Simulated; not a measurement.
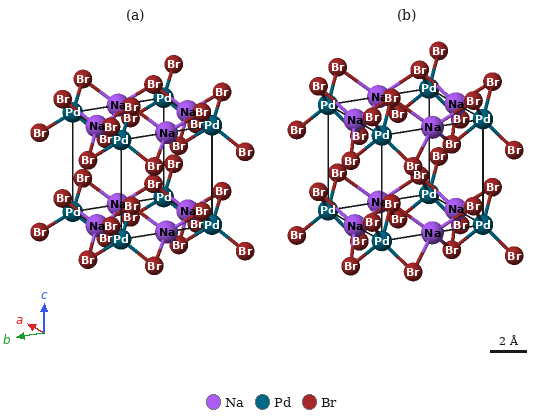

The structure of crystalline Na₂PdBr₄ (built on the Cu2WS4-111 type type) before (left) and after (right) a relaxation, at one scale.

The picture is a ball-and-stick view of the cell of the calculation, seen from a free direction.

These are results of DFT, PBEsol, plane waves, PAW, not measurements.

Input file:
```yaml
crystal:
  lattice:
    - [5.84846977, 0.0, 0.0]
    - [0.0, 5.84846977, 0.0]
    - [0.0, 0.0, 5.9240006]
  atoms:
    - { symbol: Na, position: [0.0, 0.5, 0.0] }
    - { symbol: Na, position: [0.5, 0.0, 0.0] }
    - { symbol: Pd, position: [0.0, 0.0, 0.0] }
    - { symbol: Br, position: [0.23815294, 0.76184706, 0.23519038] }
    - { symbol: Br, position: [0.76184706, 0.76184706, 0.76480962] }
    - { symbol: Br, position: [0.23815294, 0.23815294, 0.76480962] }
    - { symbol: Br, position: [0.76184706, 0.23815294, 0.23519038] }
kpoints:
  mp_grid: { grid: [4, 4, 4] }
hamiltonian:
  xc: pbesol
scf:
  occupations: { method: fermi_dirac, width: 0.03 }
relax:
  f_tol: 0.01
  cell: {}
  max_steps: 120
output:
  write_density: true
  write_potential: true
  elf: true
  volumetric_format: npy
```

Command:
```bash
dft run input.yaml --threads 4 --pin off --max-ram 4608MiB --backend cpu --events-out ev --progress --plain --runs-dir out
```

What changed between the two?

The largest moves relative to the cell, 0.39 Å, are those of Br4, Br5, Br6 and Br7. Br5 goes along [1 1 −1]. Pd and Na stay in place. The volume changes by +31.6 %, with a = b 5.848 → 6.508 Å (+11.3 %), c 5.924 → 6.294 Å (+6.3 %). Some distances before and after: Na1–Br4 2.495 → 2.879 Å, Na1–Pd3 2.924 → 3.254 Å, Pd3–Br4 2.413 → 2.497 Å. Among the angles between lasting bonds that change: Br4–Na1–Br6 112.1° → 125.8°, Br4–Pd3–Br7 109.5° → 95.9°, Br4–Na1–Br5 104.3° → 95.1°. The space group stays P-42m (No. 111). The energy falls by 233 meV per atom in 11 accepted moves (13 points after the start). Largest force component: 1.7 eV/Å at the start, 0.0035 eV/Å at the end. Pressure: 8.62 GPa at the start and 0.00 GPa at the end. At 2 points the geometry stayed and the basis and grid were re-selected for the new cell (energy shift of 2.3 meV per atom at most each time). The run took 62 s on 4 threads of Arm Neoverse V1 (shared host), peak memory 0.63 GiB.

Limits of the set-up: without a dispersion correction the spacing of layers or molecules that only dispersion holds together is unreliable.
